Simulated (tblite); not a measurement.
Geometry relaxation of CH₁₀P₂Si₃

- system: CH₁₀P₂Si₃
- method: GFN2-xTB geometry optimisation, gas phase (tblite 0.8.0)

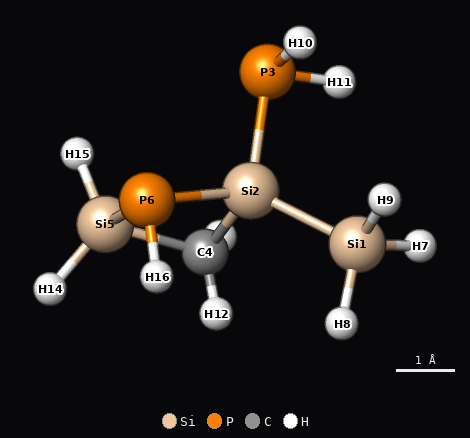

**Figure 1.** The starting structure (ball-and-stick view, seen at a tilt; atoms are numbered from 1 in the order of the input). Bond lengths as drawn: C–H 1.10 to 1.11 Å, C–Si 1.89 Å, H–P 1.40 to 1.42 Å, H–Si 1.48 to 1.49 Å, P–Si 2.20 to 2.22 Å and Si–Si 2.27 Å.

**Input file**
```
{"job": {"xc": "GFN2-xTB", "basis": "xTB", "kind": "relax"}, "charge": 0, "multiplicity": 1}
Si    -2.239900    -0.268000    -0.783500
Si    -0.222100     0.337800     0.058800
P     -0.354000     1.793600     1.716500
C      0.858300    -1.146500     0.502200
Si     2.449000    -0.282800    -0.031800
P      1.269200     0.977100    -1.424000
H     -3.078700    -0.892700     0.273500
H     -2.069900    -1.241100    -1.883000
H     -2.971400     0.919100    -1.301500
H     -1.180200     2.750400     1.061000
H     -1.430400     1.193800     2.423900
H      0.641800    -2.046900    -0.087800
H      0.840600    -1.434000     1.577000
H      3.391300    -1.166800    -0.771300
H      3.073000     0.538100     1.032700
H      1.015700    -0.022200    -2.374000
```

The first line tells a small driver script what to run in tblite; the rest is the geometry in Å.

Launched with:
```bash
OMP_NUM_THREADS=1 python <driver script> task.json out
```

**Output**
```
step      E/eV     max force
  0    -473.85374    1.830
  1    -474.01037    0.995
  2    -474.08867    0.518
  3    -474.11276    0.365
  4    -474.13489    0.297
  5    -474.15076    0.266
  6    -474.16250    0.220
  7    -474.17054    0.241
  8    -474.17706    0.210
  9    -474.18351    0.199
 10    -474.19093    0.202
 11    -474.19757    0.167
 12    -474.20172    0.165
 13    -474.20453    0.125
 14    -474.20721    0.116
 15    -474.20965    0.121
 16    -474.21189    0.127
 17    -474.21378    0.123
 18    -474.21550    0.106
 19    -474.21745    0.132
 20    -474.21968    0.137
 21    -474.22187    0.145
 22    -474.22375    0.118
 23    -474.22519    0.104
 24    -474.22634    0.096
 25    -474.22743    0.093
 26    -474.22854    0.089
 27    -474.22955    0.088
 28    -474.23046    0.087
 29    -474.23138    0.080
 30    -474.23249    0.110
 31    -474.23385    0.109
 32    -474.23516    0.090
 33    -474.23613    0.068
 34    -474.23677    0.057
 35    -474.23733    0.069
 36    -474.23798    0.088
 37    -474.23871    0.102
 38    -474.23936    0.071
 39    -474.23984    0.063
 40    -474.24024    0.062
 41    -474.24070    0.106
 42    -474.24143    0.152
 43    -474.24262    0.175
 44    -474.24424    0.148
 45    -474.24578    0.098
 46    -474.24680    0.071
 47    -474.24751    0.074
 48    -474.24832    0.092
 49    -474.24949    0.098
 50    -474.25089    0.106
 51    -474.25216    0.083
 52    -474.25314    0.073
 53    -474.25405    0.089
 54    -474.25523    0.125
 55    -474.25632    0.150
 56    -474.25799    0.108
 57    -474.25938    0.066
 58    -474.25998    0.065
 59    -474.26078    0.097
 60    -474.26189    0.138
 61    -474.26327    0.131
 62    -474.26432    0.068
 63    -474.26485    0.046
 64    -474.26514    0.040
 65    -474.26550    0.062
 66    -474.26605    0.067
 67    -474.26665    0.068
 68    -474.26706    0.045
 69    -474.26731    0.031
 70    -474.26746    0.024
 71    -474.26756    0.032
 72    -474.26773    0.034
 73    -474.26790    0.035
 74    -474.26803    0.025
 75    -474.26810    0.023
 76    -474.26818    0.027
 77    -474.26829    0.030
 78    -474.26847    0.044
 79    -474.26869    0.043
 80    -474.26884    0.032
 81    -474.26893    0.030
 82    -474.26899    0.026
 83    -474.26908    0.020
 84    -474.26922    0.026
 85    -474.26939    0.025
 86    -474.26954    0.027
 87    -474.26964    0.024
 88    -474.26971    0.019
 89    -474.26978    0.024
 90    -474.26987    0.028
 91    -474.26996    0.028
 92    -474.27004    0.019
 93    -474.27009    0.016
 94    -474.27012    0.014
 95    -474.27015    0.013
 96    -474.27018    0.013
 97    -474.27020    0.013
 98    -474.27023    0.012
 99    -474.27025    0.018
100    -474.27028    0.021
101    -474.27032    0.017
102    -474.27035    0.015
103    -474.27039    0.013
104    -474.27042    0.015
105    -474.27046    0.015
106    -474.27049    0.014
107    -474.27051    0.012
108    -474.27053    0.012
109    -474.27056    0.013
110    -474.27058    0.015
111    -474.27060    0.014
112    -474.27061    0.007
113    -474.27061    0.006
114    -474.27062    0.006
115    -474.27062    0.008
116    -474.27063    0.009
117    -474.27063    0.006
118    -474.27064    0.007
119    -474.27065    0.007
120    -474.27066    0.009
121    -474.27067    0.010
122    -474.27068    0.008
123    -474.27068    0.006
124    -474.27069    0.008
125    -474.27069    0.006
126    -474.27070    0.005
127    -474.27070    0.005
128    -474.27070    0.009
129    -474.27071    0.012
130    -474.27072    0.010
131    -474.27072    0.005
132    -474.27073    0.006
133    -474.27073    0.006
134    -474.27073    0.009
135    -474.27074    0.010
136    -474.27075    0.008
137    -474.27076    0.007
138    -474.27076    0.009
139    -474.27078    0.013
140    -474.27079    0.013
141    -474.27080    0.008
142    -474.27081    0.006
143    -474.27082    0.006
144    -474.27082    0.008
145    -474.27083    0.008
146    -474.27084    0.010
147    -474.27086    0.014
148    -474.27088    0.014
149    -474.27090    0.015
150    -474.27092    0.013
151    -474.27094    0.014
152    -474.27095    0.011
153    -474.27097    0.008
154    -474.27098    0.007
155    -474.27099    0.010
156    -474.27100    0.012
157    -474.27101    0.011
158    -474.27102    0.011
159    -474.27103    0.009
160    -474.27103    0.006
161    -474.27104    0.006
162    -474.27104    0.005
163    -474.27105    0.005
164    -474.27105    0.005
165    -474.27105    0.005
166    -474.27105    0.005
167    -474.27106    0.004
168    -474.27106    0.004
169    -474.27106    0.005
170    -474.27106    0.005
171    -474.27106    0.004
172    -474.27107    0.004
173    -474.27107    0.005
174    -474.27107    0.004
175    -474.27107    0.003
176    -474.27107    0.002
```

**Trajectory as extended XYZ (Å, eV, eV/Å), 12 frames, from step=0 to step=176**
```
16
Properties=species:S:1:pos:R:3:forces:R:3 step=0 energy=-473.85374
Si   -2.2399   -0.2680   -0.7835   -1.0700  -0.2360  -0.4530
Si   -0.2221    0.3378    0.0588   -1.1460  -0.1790   0.0290
P    -0.3540    1.7936    1.7165   -0.4450   0.7930   0.7670
C     0.8583   -1.1465    0.5022    0.2120  -0.9570   1.4820
Si    2.4490   -0.2828   -0.0318    1.2630  -0.4690  -0.1960
P     1.2692    0.9771   -1.4240    0.6870   1.0060  -1.3650
H    -3.0787   -0.8927    0.2735    0.1820   0.1630  -0.3170
H    -2.0699   -1.2411   -1.8830   -0.1650   0.1470   0.1680
H    -2.9714    0.9191   -1.3015    0.1360  -0.3890   0.1310
H    -1.1802    2.7504    1.0610    0.3440  -0.6340   0.2620
H    -1.4304    1.1938    2.4239    0.4260   0.2180  -0.5330
H     0.6418   -2.0469   -0.0878    0.0160   0.3350   0.1860
H     0.8406   -1.4340    1.5770   -0.0250  -0.0220  -0.6190
H     3.3913   -1.1668   -0.7713   -0.2070   0.2660   0.3060
H     3.0730    0.5381    1.0327   -0.1930  -0.2410  -0.3110
H     1.0157   -0.0222   -2.3740   -0.0160   0.1970   0.4630
16
Properties=species:S:1:pos:R:3:forces:R:3 step=16 energy=-474.21189
Si   -2.3365   -0.2938   -0.8463   -0.0240  -0.0100  -0.0080
Si   -0.2635    0.3463    0.0573   -0.0210   0.0490  -0.0120
P    -0.3173    1.8230    1.7738   -0.0530  -0.0520  -0.0460
C     0.8980   -1.1189    0.5780    0.0330   0.0480  -0.0150
Si    2.5172   -0.3170   -0.0732    0.0180  -0.0730   0.0800
P     1.3504    1.0700   -1.4100   -0.0730   0.0590  -0.0430
H    -3.1581   -0.9096    0.1990    0.0050  -0.0020   0.0140
H    -2.2174   -1.2719   -1.9287    0.0120  -0.0020  -0.0140
H    -3.0921    0.8516   -1.3556    0.0090   0.0040  -0.0100
H    -1.1339    2.7088    1.0867    0.0280  -0.0370   0.0640
H    -1.3983    1.1886    2.3650    0.0100   0.0550  -0.0060
H     0.6299   -1.9927   -0.0169    0.0730  -0.0330   0.0990
H     0.8990   -1.4133    1.6256   -0.0180   0.0050  -0.0300
H     3.4576   -1.2156   -0.7448   -0.0640   0.0180   0.0120
H     3.1505    0.4892    0.9717    0.0260  -0.0560  -0.0420
H     1.0069    0.0639   -2.2930    0.0380   0.0300  -0.0410
16
Properties=species:S:1:pos:R:3:forces:R:3 step=32 energy=-474.23516
Si   -2.3682   -0.3206   -0.8857    0.0550   0.0190   0.0260
Si   -0.2910    0.3180    0.0260   -0.0460   0.0540   0.0420
P    -0.3147    1.7595    1.7787   -0.0710  -0.0230  -0.0500
C     0.9055   -1.0886    0.6216   -0.0670  -0.0160   0.0070
Si    2.5125   -0.3181   -0.0798    0.0300   0.0090  -0.0250
P     1.3412    1.1252   -1.3700    0.0600  -0.0040  -0.0290
H    -3.1807   -0.9223    0.1744   -0.0010  -0.0150   0.0020
H    -2.2543   -1.3011   -1.9668    0.0090   0.0030   0.0010
H    -3.1210    0.8284   -1.3931    0.0220  -0.0060  -0.0100
H    -1.0809    2.7139    1.1297    0.0170  -0.0370   0.0260
H    -1.4282    1.1800    2.3664    0.0190   0.0200  -0.0350
H     0.6820   -2.0305    0.1251   -0.0340  -0.0510   0.0040
H     0.8938   -1.2802    1.6922    0.0520   0.0030   0.0240
H     3.3548   -1.2659   -0.8115   -0.0310   0.0310   0.0010
H     3.2583    0.4294    0.9288    0.0190  -0.0070  -0.0080
H     1.0833    0.1818   -2.3473   -0.0340   0.0210   0.0230
16
Properties=species:S:1:pos:R:3:forces:R:3 step=48 energy=-474.24832
Si   -2.3210   -0.3358   -0.8978    0.0330   0.0140   0.0060
Si   -0.2839    0.3366    0.0570    0.0320   0.0170  -0.0740
P    -0.3721    1.7461    1.8154   -0.0690   0.0430   0.0420
C     0.9032   -1.0705    0.6678   -0.0100  -0.0060   0.0310
Si    2.4973   -0.3636   -0.1305    0.0480  -0.0120  -0.0100
P     1.3472    1.1740   -1.3238   -0.0030  -0.0560   0.0070
H    -3.1431   -0.9460    0.1494   -0.0270   0.0030  -0.0070
H    -2.1777   -1.3169   -1.9732    0.0150  -0.0170  -0.0140
H    -3.0523    0.8130   -1.4326   -0.0280  -0.0060  -0.0020
H    -1.0884    2.7253    1.1495    0.0130  -0.0170   0.0060
H    -1.5249    1.1587    2.3046   -0.0110   0.0270   0.0470
H     0.6266   -2.0508    0.2837    0.0250   0.0080  -0.0450
H     0.9507   -1.1607    1.7519    0.0360  -0.0070   0.0140
H     3.2628   -1.3113   -0.9422   -0.0600   0.0040   0.0130
H     3.3424    0.3129    0.8522   -0.0020  -0.0060  -0.0250
H     1.0257    0.2979   -2.3430    0.0080   0.0130   0.0110
16
Properties=species:S:1:pos:R:3:forces:R:3 step=64 energy=-474.26514
Si   -2.2284   -0.3527   -0.9199   -0.0010  -0.0040   0.0010
Si   -0.2655    0.3816    0.1470    0.0110  -0.0370  -0.0020
P    -0.5289    1.7667    1.9182   -0.0040   0.0010  -0.0050
C     0.9365   -1.0243    0.7485   -0.0110   0.0300  -0.0060
Si    2.4864   -0.4442   -0.2196   -0.0110   0.0050   0.0010
P     1.3615    1.2307   -1.2335    0.0290  -0.0150   0.0140
H    -3.1046   -0.9774    0.0743   -0.0060  -0.0070  -0.0050
H    -1.9814   -1.3387   -1.9741    0.0090  -0.0040   0.0040
H    -2.9761    0.7560   -1.5166    0.0060  -0.0020  -0.0010
H    -1.1554    2.7585    1.1876    0.0090   0.0180  -0.0130
H    -1.7399    1.2033    2.2822    0.0230  -0.0150   0.0030
H     0.6009   -2.0201    0.4620    0.0090   0.0200   0.0190
H     1.0907   -1.0349    1.8268   -0.0310  -0.0240  -0.0050
H     3.0068   -1.4579   -1.1388   -0.0150   0.0310   0.0140
H     3.5236    0.1060    0.6505    0.0030  -0.0120  -0.0250
H     0.9662    0.4563   -2.3061   -0.0200   0.0150   0.0060
16
Properties=species:S:1:pos:R:3:forces:R:3 step=80 energy=-474.26884
Si   -2.1682   -0.3831   -0.9378   -0.0100   0.0020   0.0050
Si   -0.2615    0.3985    0.1930   -0.0030   0.0050   0.0100
P    -0.5941    1.7770    1.9556    0.0120   0.0010  -0.0030
C     0.9467   -0.9925    0.8052   -0.0050  -0.0110  -0.0020
Si    2.4528   -0.4864   -0.2657   -0.0150  -0.0270  -0.0090
P     1.3732    1.2838   -1.1530    0.0000  -0.0090   0.0110
H    -3.0838   -1.0151    0.0152    0.0040  -0.0090   0.0050
H    -1.8521   -1.3725   -1.9703    0.0020   0.0000  -0.0030
H    -2.9042    0.7127   -1.5712    0.0000  -0.0030  -0.0170
H    -1.1760    2.7778    1.2001   -0.0040   0.0030  -0.0010
H    -1.8210    1.2149    2.2590    0.0000   0.0020   0.0120
H     0.5930   -2.0015    0.5991   -0.0100   0.0150   0.0070
H     1.1477   -0.9411    1.8746    0.0030  -0.0020  -0.0060
H     2.7964   -1.5140   -1.2486    0.0010   0.0110  -0.0090
H     3.6152   -0.0568    0.5034    0.0180   0.0170   0.0150
H     0.9282    0.6072   -2.2701    0.0090   0.0070  -0.0150
16
Properties=species:S:1:pos:R:3:forces:R:3 step=96 energy=-474.27018
Si   -2.1472   -0.3999   -0.9464    0.0000   0.0010   0.0010
Si   -0.2656    0.4082    0.2114   -0.0100   0.0000  -0.0090
P    -0.5966    1.7992    1.9637    0.0030  -0.0010  -0.0010
C     0.9396   -0.9875    0.8191   -0.0040  -0.0080   0.0050
Si    2.4306   -0.5079   -0.2836    0.0090  -0.0070   0.0030
P     1.3782    1.3031   -1.1160    0.0030   0.0000  -0.0100
H    -3.0717   -1.0393   -0.0064    0.0030   0.0040  -0.0010
H    -1.7980   -1.3937   -1.9646    0.0050  -0.0020   0.0040
H    -2.8821    0.6774   -1.6127   -0.0020  -0.0030   0.0000
H    -1.1924    2.7863    1.2004   -0.0020   0.0000   0.0050
H    -1.8170    1.2358    2.2914    0.0030  -0.0030   0.0000
H     0.5703   -1.9963    0.6422   -0.0030   0.0100  -0.0030
H     1.1664   -0.9180    1.8825   -0.0040   0.0020  -0.0030
H     2.7262   -1.5237   -1.2938   -0.0050   0.0050   0.0010
H     3.6208   -0.1148    0.4646    0.0080   0.0010   0.0020
H     0.9309    0.6800   -2.2632   -0.0030   0.0010   0.0060
16
Properties=species:S:1:pos:R:3:forces:R:3 step=112 energy=-474.27061
Si   -2.1515   -0.3980   -0.9457   -0.0020  -0.0030  -0.0040
Si   -0.2672    0.4188    0.1998   -0.0020   0.0020  -0.0020
P    -0.5739    1.8084    1.9566   -0.0020   0.0020   0.0040
C     0.9268   -0.9869    0.8068    0.0050  -0.0030   0.0010
Si    2.4325   -0.5022   -0.2741   -0.0020   0.0060   0.0040
P     1.3815    1.3013   -1.1285    0.0040  -0.0030  -0.0040
H    -3.0693   -1.0350    0.0023   -0.0010   0.0020   0.0020
H    -1.7945   -1.4004   -1.9528    0.0000  -0.0020   0.0000
H    -2.8975    0.6650   -1.6222    0.0020   0.0020   0.0000
H    -1.2016    2.7872    1.2086   -0.0010   0.0020   0.0020
H    -1.7783    1.2294    2.3142    0.0010  -0.0040   0.0010
H     0.5547   -1.9905    0.6088   -0.0030   0.0000   0.0010
H     1.1386   -0.9345    1.8740    0.0030   0.0000  -0.0010
H     2.7461   -1.5143   -1.2821    0.0000  -0.0040   0.0010
H     3.6105   -0.1016    0.4903   -0.0030   0.0000  -0.0030
H     0.9355    0.6623   -2.2674    0.0010   0.0020   0.0000
16
Properties=species:S:1:pos:R:3:forces:R:3 step=128 energy=-474.27070
Si   -2.1457   -0.4000   -0.9483    0.0020   0.0020   0.0000
Si   -0.2661    0.4253    0.1997    0.0010   0.0010   0.0010
P    -0.5774    1.8092    1.9609   -0.0020  -0.0020  -0.0020
C     0.9253   -0.9816    0.8093    0.0040  -0.0030   0.0010
Si    2.4288   -0.5066   -0.2787   -0.0050   0.0040   0.0070
P     1.3862    1.3041   -1.1273    0.0010   0.0010  -0.0020
H    -3.0663   -1.0319    0.0001   -0.0020   0.0010   0.0020
H    -1.7851   -1.4084   -1.9482    0.0000   0.0000   0.0000
H    -2.8886    0.6600   -1.6322   -0.0020   0.0020  -0.0040
H    -1.2118    2.7891    1.2197   -0.0020  -0.0030  -0.0010
H    -1.7778    1.2203    2.3165    0.0020   0.0010   0.0020
H     0.5485   -1.9849    0.6183    0.0020   0.0020   0.0020
H     1.1416   -0.9240    1.8754    0.0000   0.0010  -0.0040
H     2.7307   -1.5234   -1.2853    0.0010  -0.0030  -0.0040
H     3.6134   -0.1122    0.4784    0.0000  -0.0010   0.0000
H     0.9368    0.6739   -2.2697    0.0000  -0.0010   0.0010
16
Properties=species:S:1:pos:R:3:forces:R:3 step=144 energy=-474.27082
Si   -2.1383   -0.3964   -0.9535    0.0030   0.0010   0.0030
Si   -0.2638    0.4302    0.2024    0.0010   0.0010  -0.0040
P    -0.5865    1.8087    1.9652   -0.0030   0.0020  -0.0010
C     0.9283   -0.9742    0.8160   -0.0020  -0.0020   0.0010
Si    2.4248   -0.5129   -0.2862    0.0070   0.0010  -0.0030
P     1.3906    1.3081   -1.1229    0.0000   0.0000   0.0010
H    -3.0673   -1.0120   -0.0026   -0.0050  -0.0020  -0.0010
H    -1.7719   -1.4175   -1.9382   -0.0030  -0.0020   0.0010
H    -2.8736    0.6562   -1.6572    0.0030   0.0020   0.0000
H    -1.2379    2.7789    1.2262   -0.0020   0.0000   0.0010
H    -1.7768    1.2020    2.3247    0.0020   0.0010   0.0010
H     0.5487   -1.9792    0.6417   -0.0010  -0.0050  -0.0020
H     1.1536   -0.9030    1.8794    0.0000   0.0000   0.0030
H     2.7048   -1.5315   -1.2977   -0.0010   0.0000   0.0000
H     3.6220   -0.1346    0.4590    0.0000   0.0020  -0.0010
H     0.9358    0.6861   -2.2677    0.0000   0.0010   0.0010
16
Properties=species:S:1:pos:R:3:forces:R:3 step=160 energy=-474.27103
Si   -2.1397   -0.3881   -0.9551   -0.0020  -0.0010  -0.0020
Si   -0.2610    0.4328    0.1979    0.0050  -0.0020   0.0030
P    -0.5850    1.8168    1.9569    0.0020  -0.0020   0.0000
C     0.9311   -0.9707    0.8157   -0.0020   0.0030  -0.0030
Si    2.4287   -0.5120   -0.2867    0.0040  -0.0020  -0.0030
P     1.3942    1.3057   -1.1296   -0.0010   0.0040   0.0030
H    -3.0923   -0.9656   -0.0032    0.0010   0.0020   0.0000
H    -1.7860   -1.4376   -1.9145    0.0000   0.0010   0.0010
H    -2.8447    0.6656   -1.6879    0.0010  -0.0020  -0.0010
H    -1.2945    2.7542    1.2293    0.0010   0.0000  -0.0020
H    -1.7405    1.1684    2.3543   -0.0020  -0.0010   0.0020
H     0.5520   -1.9762    0.6423   -0.0010   0.0000   0.0040
H     1.1555   -0.8967    1.8791   -0.0020  -0.0040  -0.0010
H     2.7089   -1.5325   -1.2966   -0.0010   0.0000   0.0030
H     3.6261   -0.1332    0.4581   -0.0010   0.0030  -0.0010
H     0.9396    0.6782   -2.2713   -0.0020   0.0000  -0.0030
16
Properties=species:S:1:pos:R:3:forces:R:3 step=176 energy=-474.27107
Si   -2.1401   -0.3866   -0.9556    0.0010   0.0000   0.0000
Si   -0.2606    0.4319    0.1981    0.0000   0.0000   0.0020
P    -0.5831    1.8174    1.9558   -0.0010  -0.0010   0.0000
C     0.9314   -0.9717    0.8150   -0.0010   0.0000   0.0000
Si    2.4290   -0.5112   -0.2870   -0.0020  -0.0010   0.0010
P     1.3933    1.3059   -1.1297    0.0000   0.0020  -0.0010
H    -3.0968   -0.9545   -0.0022   -0.0010   0.0010  -0.0010
H    -1.7881   -1.4426   -1.9084    0.0000  -0.0010   0.0010
H    -2.8388    0.6653   -1.6968    0.0010  -0.0010   0.0000
H    -1.3004    2.7489    1.2281    0.0020   0.0010   0.0000
H    -1.7337    1.1643    2.3598   -0.0010   0.0000   0.0010
H     0.5520   -1.9769    0.6408    0.0000   0.0000  -0.0010
H     1.1554   -0.8997    1.8786   -0.0010   0.0010   0.0000
H     2.7108   -1.5343   -1.2936    0.0010   0.0010  -0.0020
H     3.6246   -0.1278    0.4580    0.0010   0.0000   0.0000
H     0.9378    0.6805   -2.2723    0.0000  -0.0010   0.0000
```

**Key numbers**

| quantity | value |
| --- | --- |
| outcome | converged |
| total energy | −474.2711 eV |
| hardware | 1 CPU thread, shared host |
| wall time | 1.7 s |
| peak memory | 0.18 GiB |

Hardware: one thread of Arm Neoverse V1. The machine was shared with other jobs.
